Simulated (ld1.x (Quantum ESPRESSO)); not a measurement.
**An ultrasoft potential for As: one input and its neighbour**

Two related inputs are run: the one described here, and one that differs from it in little. What comes out is then tested.

Method: ld1.x (Quantum ESPRESSO) 7.5, Wu–Cohen, scalar-relativistic.

### Step 1. Starting point

Typed settings, in words:

```
element                 : arsenic (As, Z = 33)
type                    : ultrasoft
frozen core             : [Ne]
valence charge          : 23
reference configuration : 3s2 3p6 3d10 4s2 4p2 (charge +1)
partial waves           : 3s (bound): rcut 0.72, rcutus 0.76 bohr; 4s (bound): rcut 0.72, rcutus 0.76 bohr; 3p (bound): rcut 0.64, rcutus 0.72 bohr; 4p (bound): rcut 0.64, rcutus 0.72 bohr; 3d (bound): rcut 0.38, rcutus 0.46 bohr; 3d channel at 0.5 Ry: rcut 0.38, rcutus 0.46 bohr
local potential         : all-electron potential smoothed inside 0.46 bohr (lloc = -1)
core correction         : a·sin(br)/r model core inside 0.35 bohr
augmentation charge     : PSQ, inside the norm-conserving radii
```

The nodes and maxima of the atom's own shells, from an earlier all-electron run, set the scale for the radii.

All-electron outer shells of the reference configuration (Wu–Cohen, scalar-relativistic, ld1.x):

| shell | level (eV) | outermost node (bohr) | outermost maximum (bohr) |
| --- | --- | --- | --- |
| 2s | -1496.09 | 0.06 | 0.17 |
| 2p | -1313.57 | – | 0.14 |
| 3s | -199.80 | 0.25 | 0.52 |
| 3p | -143.34 | 0.22 | 0.52 |
| 3d | -50.42 | – | 0.47 |
| 4s | -23.43 | 0.73 | 1.59 |
| 4p | -13.38 | 0.78 | 1.90 |

### Step 2. Running these settings

Contents of As.in:

```
 &input
   title='As', zed=33., rel=1, dft='WC', iswitch=3,
   config='[Ar] 3d10 4s2 4p2',
   nld=3, rlderiv=0.85, eminld=-17.0, emaxld=5.0, deld=0.04
 /
 &inputp
   pseudotype=3, tm=.true., lloc=-1, rcloc=0.46,
   nlcc=.true., rcore=0.35,
   which_augfun='PSQ', rmatch_augfun_nc=.true.,
   file_pseudopw='As.UPF', file_wfcaegen='ae.wfc', file_wfcncgen='nc.wfc', file_beta='beta', file_chi='chi', file_wfcusgen='us.wfc'
 /
6
3S  1  0   2.00   0.00  0.72  0.76  0.0
4S  2  0   2.00   0.00  0.72  0.76  0.0
3P  2  1   6.00   0.00  0.64  0.72  0.0
4P  3  1   2.00   0.00  0.64  0.72  0.0
3D  3  2  10.00   0.00  0.38  0.46  0.0
3D  3  2   0.00   0.50  0.38  0.46  0.0
 &test
   configts(1)='3s2 3p6 3d10 4s2 4p2'
 /
```

Started as:

```bash
$ ld1.x < As.in > As.out
```

What the program wrote to As.out (without the banner and most projector matrices):

```text
[... the first 35 lines are left out ...]
     s(2S/2S) =  1.000000  <r> =   0.2028  <r2> =    0.0485  r(max) =   0.1701
     s(2P/2P) =  1.000000  <r> =   0.1772  <r2> =    0.0385  r(max) =   0.1358
     s(3S/3S) =  1.000000  <r> =   0.5986  <r2> =    0.4130  r(max) =   0.5239
     s(3P/3P) =  1.000000  <r> =   0.6173  <r2> =    0.4479  r(max) =   0.5239
     s(3D/3D) =  1.000000  <r> =   0.6776  <r2> =    0.5804  r(max) =   0.4740
     s(4S/4S) =  1.000000  <r> =   1.8711  <r2> =    4.0030  r(max) =   1.5936
     s(4P/4P) =  1.000000  <r> =   2.3003  <r2> =    6.1321  r(max) =   1.8984

     ------------------------ End of All-electron run ------------------------

     --------------------- Generating US pseudopotential ---------------------

      Generating local potential from pseudized AE potential:
      Matching radius rcloc =   0.4600

      Local pseudo, rcloc= 0.462 Estimated cut-off energy=   112.59 Ry

      Computing core charge for nlcc:

       r > 0.35 : true rho core
       r < 0.35 : rho core = a sin(br)/r    a=  38.04  b=   7.74

      Integrated core pseudo-charge :   2.18
      Wfc-us  3S rcutus= 0.762  Estimated cut-off energy=    87.12 Ry
      Wfc-us  4S rcutus= 0.762  Estimated cut-off energy=   146.97 Ry
      Wfc-us  3P rcutus= 0.725  Estimated cut-off energy=   151.76 Ry
      Wfc-us  4P rcutus= 0.725  Estimated cut-off energy=   200.10 Ry
      Wfc-us  3D rcutus= 0.462  Estimated cut-off energy=   517.23 Ry
      l=   2 integral=    0.000002534 r(ikk)     0.523872177

 %%%%%%%%%%%%%%%%%%%%%%%%%%%%%%%%%%%%%%%%%%%%%%%%%%%%%%%%%%%%%%%%%%%%%%%%%%%%%%
     Error in routine compute_chi (1):
     chi too large beyond r_c
 %%%%%%%%%%%%%%%%%%%%%%%%%%%%%%%%%%%%%%%%%%%%%%%%%%%%%%%%%%%%%%%%%%%%%%%%%%%%%%

     stopping ...
```

It took 0.09 s on 1 thread, shared host.

### Step 3. What went wrong

The generator stops with "compute_chi: chi too large beyond r_c". The reason: the function χ = (ε − T − V_loc)φ does not vanish beyond the cutoff radius.

The neighbouring input differs in this: all radii scaled by 1.22 (s 0.92, p 0.88, d 0.56 bohr); local potential all-electron potential smoothed inside 0.56 bohr (lloc = -1).

### Step 4. The neighbouring input

Contents of As.in:

```
 &input
   title='As', zed=33., rel=1, dft='WC', iswitch=3,
   config='[Ar] 3d10 4s2 4p2',
   nld=3, rlderiv=1.00, eminld=-17.0, emaxld=5.0, deld=0.04
 /
 &inputp
   pseudotype=3, tm=.true., lloc=-1, rcloc=0.56,
   nlcc=.true., rcore=0.35,
   which_augfun='PSQ', rmatch_augfun_nc=.true.,
   file_pseudopw='As.UPF', file_wfcaegen='ae.wfc', file_wfcncgen='nc.wfc', file_beta='beta', file_chi='chi', file_wfcusgen='us.wfc'
 /
6
3S  1  0   2.00   0.00  0.88  0.92  0.0
4S  2  0   2.00   0.00  0.88  0.92  0.0
3P  2  1   6.00   0.00  0.78  0.88  0.0
4P  3  1   2.00   0.00  0.78  0.88  0.0
3D  3  2  10.00   0.00  0.46  0.56  0.0
3D  3  2   0.00   0.50  0.46  0.56  0.0
 &test
   configts(1)='3s2 3p6 3d10 4s2 4p2'
 /
```

Started as:

```bash
$ ld1.x < As.in > As.out
```

Output in As.out (without the banner and most projector matrices):

```text
     Program LD1 v.7.5
     --------------------------- All-electron run ----------------------------

     As
     scalar relativistic calculation

     atomic number is 33.00
     dft =WC   lsd =0 sic =0 latt =0  beta=0.20 tr2=1.0E-14
     Exchange-correlation= WC
                           (   1   4  11   4   0   0   0)
     mesh =1209 r(mesh) =  99.83237 a.u. xmin = -7.00 dx = 0.01250
     1 Ry =  13.60569312 eV, c = 137.03599908

     n l     nl                  e(Ry)          e(Ha)          e(eV)
     1 0     1S 1( 2.00)      -861.8999      -430.9500    -11726.7457
     2 0     2S 1( 2.00)      -109.9609       -54.9804     -1496.0941
     2 1     2P 1( 6.00)       -96.5458       -48.2729     -1313.5721
     3 0     3S 1( 2.00)       -14.6849        -7.3425      -199.7987
     3 1     3P 1( 6.00)       -10.5353        -5.2676      -143.3400
     3 2     3D 1(10.00)        -3.7057        -1.8528       -50.4186
     4 0     4S 1( 2.00)        -1.7222        -0.8611       -23.4317
     4 1     4P 1( 2.00)        -0.9833        -0.4916       -13.3780

     final scf error:  6.3E-15 reached in  36 iterations

     Etot =   -4519.943682 Ry,   -2259.971841 Ha,  -61496.966671 eV

     Ekin =    4606.973931 Ry,    2303.486965 Ha,   62681.073528 eV
     Encl =  -10873.974084 Ry,   -5436.987042 Ha, -147947.954415 eV
     Eh   =    1912.745354 Ry,     956.372677 Ha,   26024.226304 eV
     Exc  =    -165.688882 Ry,     -82.844441 Ha,   -2254.312089 eV

     normalization and overlap integrals

     s(1S/1S) =  1.000000  <r> =   0.0455  <r2> =    0.0028  r(max) =   0.0299
     s(2S/2S) =  1.000000  <r> =   0.2028  <r2> =    0.0485  r(max) =   0.1701
     s(2P/2P) =  1.000000  <r> =   0.1772  <r2> =    0.0385  r(max) =   0.1358
     s(3S/3S) =  1.000000  <r> =   0.5986  <r2> =    0.4130  r(max) =   0.5239
     s(3P/3P) =  1.000000  <r> =   0.6173  <r2> =    0.4479  r(max) =   0.5239
     s(3D/3D) =  1.000000  <r> =   0.6776  <r2> =    0.5804  r(max) =   0.4740
     s(4S/4S) =  1.000000  <r> =   1.8711  <r2> =    4.0030  r(max) =   1.5936
     s(4P/4P) =  1.000000  <r> =   2.3003  <r2> =    6.1321  r(max) =   1.8984

     ------------------------ End of All-electron run ------------------------

     --------------------- Generating US pseudopotential ---------------------

      Generating local potential from pseudized AE potential:
      Matching radius rcloc =   0.5600

      Local pseudo, rcloc= 0.565 Estimated cut-off energy=    76.08 Ry

      Computing core charge for nlcc:

       r > 0.35 : true rho core
       r < 0.35 : rho core = a sin(br)/r    a=  38.04  b=   7.74

      Integrated core pseudo-charge :   2.18
      Wfc-us  3S rcutus= 0.931  Estimated cut-off energy=    61.67 Ry
      Wfc-us  4S rcutus= 0.931  Estimated cut-off energy=   124.43 Ry
      Wfc-us  3P rcutus= 0.886  Estimated cut-off energy=   105.31 Ry
      Wfc-us  4P rcutus= 0.886  Estimated cut-off energy=   186.95 Ry
      Wfc-us  3D rcutus= 0.565  Estimated cut-off energy=   351.99 Ry
      Wfc-us  3D rcutus= 0.565  Estimated cut-off energy=   364.33 Ry

     Q pseudized with Bessel functions
     Expected ecutrho=    2914.1023 due to l1=  0   l2=  1

     ------------------- End of pseudopotential generation -------------------

     [... the all-electron block is printed once more ...]


     Computing logarithmic derivative in   0.99727
     Message from routine find_coeff:
     giving up minimization, the error is still 0.1419E+03
     Computing logarithmic derivative in   0.99727
     Computing the partial wave expansion
     R is outside the sphere for l=    0 j= 0.00
     R is outside the sphere for l=    0 j= 0.00
     R is outside the sphere for l=    1 j= 0.00
     R is outside the sphere for l=    1 j= 0.00
     R is outside the sphere for l=    2 j= 0.00
     R is outside the sphere for l=    2 j= 0.00

     ---------------------- Testing the pseudopotential ----------------------

     As
     scalar relativistic calculation

     atomic number is 33.00   valence charge is 23.00
     dft =WC   lsd =0 sic =0 latt =0  beta=0.20 tr2=1.0E-14
     mesh =1209 r(mesh) =  99.83237 xmin = -7.00 dx = 0.01250

     n l     nl             e AE (Ry)        e PS (Ry)    De AE-PS (Ry)
     1 0     3S   1( 2.00)      -14.68493      -14.68451       -0.00043
     2 1     3P   1( 6.00)      -10.53530      -10.53492       -0.00037
     3 2     3D   1(10.00)       -3.70570       -3.70527       -0.00043
     2 0     4S   1( 2.00)       -1.72220       -1.72210       -0.00010
     3 1     4P   1( 2.00)       -0.98326       -0.98317       -0.00009

     eps = 5.6E-15  iter =  8

     Etot =   -4519.943682 Ry,   -2259.971841 Ha,  -61496.966671 eV
     Etotps =  -684.705494 Ry,    -342.352747 Ha,   -9315.892829 eV

     Ekin =     382.540355 Ry,     191.270177 Ha,    5204.726677 eV
     Encl =   -1688.506848 Ry,    -844.253424 Ha,  -22973.306014 eV
     Ehrt =     557.917381 Ry,     278.958690 Ha,    7590.852671 eV
     Ecxc =     -68.188668 Ry,     -34.094334 Ha,    -927.754097 eV
     (Ecc =      -7.539443 Ry,      -3.769722 Ha,    -102.579350 eV)
     Epseu=     131.532287 Ry,      65.766144 Ha,    1789.587935 eV

     ---------------------- End of pseudopotential test ----------------------
```

Wall time 1.9 s (1 thread, shared host). (Generation and the later configuration tests together.)

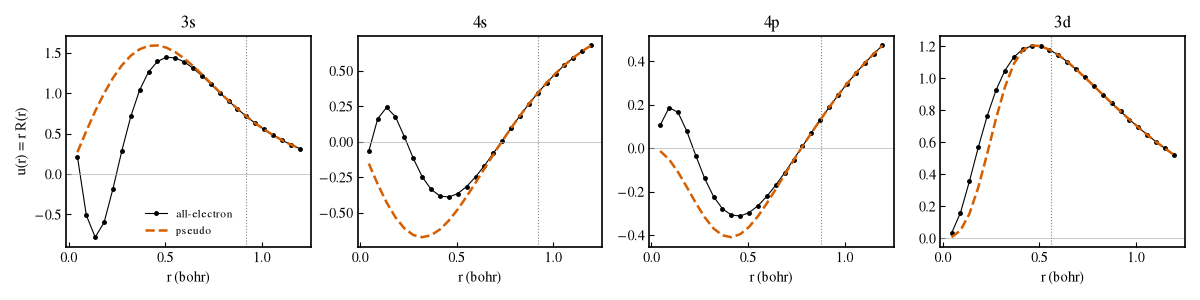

All-electron and pseudo partial waves (3s, 4s, 4p, 3d), with the matching radii dotted. The curves join 26 sampled radii, too few to resolve the innermost nodes.

### Step 5. Transferability test

Contents of As.test.in:

```
 &input
   title='As', zed=33., rel=1, dft='WC', iswitch=2,
   config='[Ar] 3d10 4s2 4p2'
 /
 &test
   file_pseudo='As.UPF', nconf=8,
   configts(1)='3s2 3p6 3d10 4s2 4p2',
   configts(2)='3s2 3p6 3d10 4s2 4p3',
   configts(3)='3s2 3p6 3d10 4s2 4p1',
   configts(4)='3s2 3p6 3d10 4s2 4p0',
   configts(5)='3s2 3p6 3d9 4s2 4p4',
   configts(6)='3s2 3p6 3d10 4s1 4p0',
   configts(7)='3s2 3p6 3d9 4s2 4p3',
   configts(8)='3s2 3p6 3d10 4s2 4p3.3'
 /
```

Started as:

```bash
$ ld1.x < As.test.in > As.test.out
```

As.test.out, the pseudopotential blocks:

```text
     ---------------------- Testing the pseudopotential ----------------------

     As
     scalar relativistic calculation

     atomic number is 33.00   valence charge is 23.00
     dft =WC   lsd =0 sic =0 latt =0  beta=0.20 tr2=1.0E-14
     mesh =1209 r(mesh) =  99.83237 xmin = -7.00 dx = 0.01250

     n l     nl             e AE (Ry)        e PS (Ry)    De AE-PS (Ry)
     1 0     3S   1( 2.00)      -14.68493      -14.68451       -0.00043
     2 1     3P   1( 6.00)      -10.53530      -10.53492       -0.00037
     3 2     3D   1(10.00)       -3.70570       -3.70527       -0.00043
     2 0     4S   1( 2.00)       -1.72220       -1.72210       -0.00010
     3 1     4P   1( 2.00)       -0.98326       -0.98317       -0.00009

     eps = 5.6E-15  iter =  8

     Etot =   -4519.943682 Ry,   -2259.971841 Ha,  -61496.966671 eV
     Etotps =  -684.705494 Ry,    -342.352747 Ha,   -9315.892829 eV

     Ekin =     382.540355 Ry,     191.270177 Ha,    5204.726677 eV
     Encl =   -1688.506848 Ry,    -844.253424 Ha,  -22973.306014 eV
     Ehrt =     557.917381 Ry,     278.958690 Ha,    7590.852671 eV
     Ecxc =     -68.188668 Ry,     -34.094334 Ha,    -927.754097 eV
     (Ecc =      -7.539443 Ry,      -3.769722 Ha,    -102.579350 eV)
     Epseu=     131.532287 Ry,      65.766144 Ha,    1789.587935 eV

     ---------------------- End of pseudopotential test ----------------------

     ---------------------- Testing the pseudopotential ----------------------

     As
     [...]
     n l     nl             e AE (Ry)        e PS (Ry)    De AE-PS (Ry)
     1 0     3S   1( 2.00)      -13.96416      -13.96473        0.00057
     2 1     3P   1( 6.00)       -9.81462       -9.81499        0.00037
     3 2     3D   1(10.00)       -2.98651       -2.98780        0.00129
     2 0     4S   1( 2.00)       -1.06763       -1.06772        0.00008
     3 1     4P   1( 3.00)       -0.38183       -0.38174       -0.00009

     eps = 6.2E-15  iter = 17

     Etot =   -4520.617531 Ry,   -2260.308765 Ha,  -61506.134852 eV
     Etotps =  -685.379299 Ry,    -342.689650 Ha,   -9325.060416 eV
     dEtot_ae =      -0.673849 Ry
     dEtot_ps =      -0.673805 Ry,   Delta E=      -0.000044 Ry

     [...]
     ---------------------- End of pseudopotential test ----------------------

     ---------------------- Testing the pseudopotential ----------------------

     As
     [...]
     n l     nl             e AE (Ry)        e PS (Ry)    De AE-PS (Ry)
     1 0     3S   1( 2.00)      -15.53881      -15.53684       -0.00197
     2 1     3P   1( 6.00)      -11.38887      -11.38736       -0.00151
     3 2     3D   1(10.00)       -4.55602       -4.55276       -0.00326
     2 0     4S   1( 2.00)       -2.46732       -2.46698       -0.00034
     3 1     4P   1( 1.00)       -1.67159       -1.67168        0.00008

     eps = 9.7E-15  iter = 10

     Etot =   -4518.622502 Ry,   -2259.311251 Ha,  -61478.991100 eV
     Etotps =  -683.384230 Ry,    -341.692115 Ha,   -9297.916125 eV
     dEtot_ae =       1.321180 Ry
     dEtot_ps =       1.321263 Ry,   Delta E=      -0.000083 Ry

     [...]
     ---------------------- End of pseudopotential test ----------------------

     ---------------------- Testing the pseudopotential ----------------------

     As
     [...]
     n l     nl             e AE (Ry)        e PS (Ry)    De AE-PS (Ry)
     1 0     3S   1( 2.00)      -16.50088      -16.49677       -0.00411
     2 1     3P   1( 6.00)      -12.35036      -12.34730       -0.00306
     3 2     3D   1(10.00)       -5.51219       -5.50478       -0.00741  !
     2 0     4S   1( 2.00)       -3.27528       -3.27464       -0.00063
     3 1     4P   1( 0.00)       -2.42079       -2.42138        0.00059

     eps = 7.0E-15  iter = 16

     Etot =   -4516.580675 Ry,   -2258.290337 Ha,  -61451.210629 eV
     Etotps =  -681.341925 Ry,    -340.670962 Ha,   -9270.129138 eV
     dEtot_ae =       3.363007 Ry
     dEtot_ps =       3.363569 Ry,   Delta E=      -0.000562 Ry

     [...]
     ---------------------- End of pseudopotential test ----------------------
```

4 tests gave no usable energy difference (3s2 3p6 3d9 4s2 4p4; 3s2 3p6 3d10 4s1 4p0; 3s2 3p6 3d9 4s2 4p3; 3s2 3p6 3d10 4s2 4p3.3); the test run stopped with "negative rho".

Energies count from the reference configuration 3s2 3p6 3d10 4s2 4p2; the error is all-electron less pseudo.

```tsv
valence configuration	charge	ΔE all-electron (eV)	error AE − PS (meV)
3s2 3p6 3d10 4s2 4p3	0	-9.168	-0.6
3s2 3p6 3d10 4s2 4p1	+2	17.976	-1.1
3s2 3p6 3d10 4s2 4p0	+3	45.756	-7.6
```

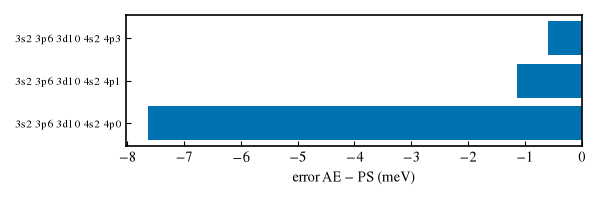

Error of the potential in each test configuration.

### Step 6. Logarithmic derivatives

Taken from the files of the generation run. The phase is arctan(r·u′/u) with u = r·R, unwrapped, with energies in Ry. A pole is an energy at which the radial function vanishes at the test radius. The pseudo phase is shifted by a multiple of π to meet the all-electron one at the reference energy. Levels narrower than the energy grid can be missing from the poles. Left out: p, where the overlap operator is not positive , so their phases aren't trusted. The last column is the largest difference on the grid between −1 and +1 Ry.

| channel | radius (bohr) | reference (Ry) | poles AE | poles PS | window around the reference with phases within 0.05 rad (Ry) | largest difference near zero (rad) |
| --- | --- | --- | --- | --- | --- | --- |
| s | 1.00 | -1.72 | -12.27 | -12.27 | the whole range | 0.000 |
| d | 1.00 | -3.71 | -0.86 | -0.86 | the whole range | 0.000 |

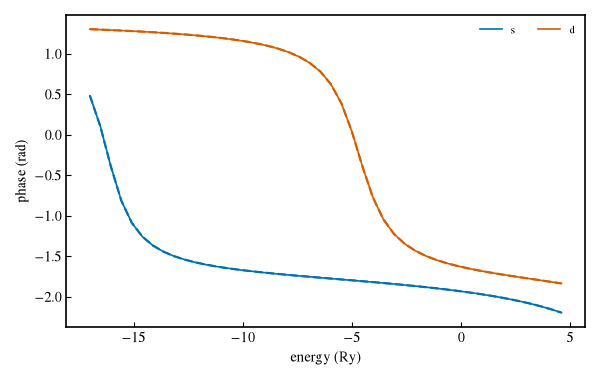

Phases by channel: all-electron solid, pseudo dashed.

### Step 7. Cutoff and ghost test in a Bessel basis

This step uses the generator's waves and projectors in a separate script. Basis: spherical Bessel functions vanishing at 20 bohr, q² up to the cutoff; potential fixed at the reference.

No cutoffs are read. The overlap operator is not positive in p (lowest eigenvalue -0.011), so the test is not defined there. The ghost test is not conclusive.

### Step 8. Outcome

| quantity | value |
| --- | --- |
| first input | failed: compute_chi: chi too large beyond r_c |
| second input | generated |
| cutoffs | not determined |
| bound ghosts | not determined |
| largest test error (AE − PS) | -7.6 meV, for 3s2 3p6 3d10 4s2 4p0 (4 tests unsolved) |
| largest phase difference near zero energy, channels read | 0.000 rad |
| lowest eigenvalue of the overlap (Bessel basis) | -0.011 (p) |
| density cutoff estimated by the generator | 2914 Ry |

What this shows: The change is enough to let the generator finish; it is one cure of several. The overlap operator is not positive definite in p, so a plane-wave run would break down once the basis is large enough. The worst unpolarised test, 3s2 3p6 3d10 4s2 4p0, is off by 7.6 meV on 45.8 eV; by total energies transferability rates as good where solved. The test run broke off, so the later configurations were never tried; the verdict rests on few tests. No cutoffs are read. Ghosts could not be judged. Near zero energy the phases of the channels with partial waves that could be evaluated agree within 0.001 rad.
